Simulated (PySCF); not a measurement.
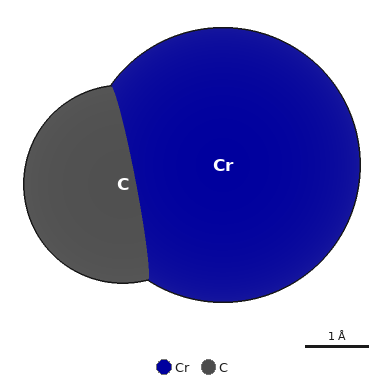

A diatomic species, drawn at its r2SCAN/def2-TZVPP (UKS) bond length. The species is neutral and a spin triplet. Singly occupied orbitals: δ↑↑. Program: PySCF 2.14.0; Cr def2-TZVPP, C def2-TZVPP; non-relativistic.

Give the equilibrium distance, the harmonic wavenumber and the dissociation energy to ground-configuration atoms with PBE/def2-TZVPP (UKS); PBE0/def2-TZVPP (UKS); r2SCAN/def2-TZVPP (UKS).

The species is CCr.

```csv
level,r_e (Å),ω_e (cm⁻¹),D_e (eV)
PBE/def2-TZVPP (UKS),1.583,944,3.86
PBE0/def2-TZVPP (UKS),1.684,522,2.60
r2SCAN/def2-TZVPP (UKS),1.630,658,2.88
```

The determinant isn't a pure spin state (⟨S²⟩ up to 3.57).
